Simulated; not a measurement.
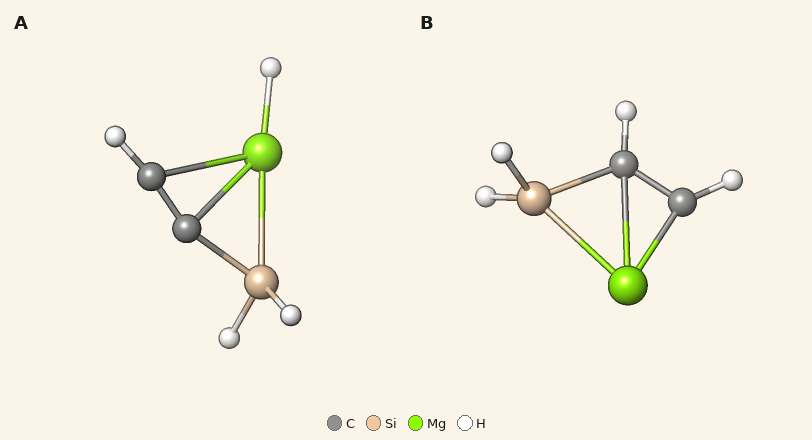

2 stationary structures of one formula. Geometries: PBE0-D4/def2-TZVP. Electronic energies: RHF-CCSD(T) (frozen core)/def2-TZVPP, without zero-point energy. No frequency run is at hand to confirm each as a minimum. Each is one conformer, not always the lowest.

**Which is lowest in energy, and by how much?**

B is lowest (Cs); A lies 16.6 kJ/mol above it (Cs).

Cost: of two timed runs behind this (CCSD(T)/def2-TZVPP), the shorter took 92 s of wall time and the longer 1.9 min, on 2 threads of Intel Xeon at 2.5 GHz. Shared hosts; development build.
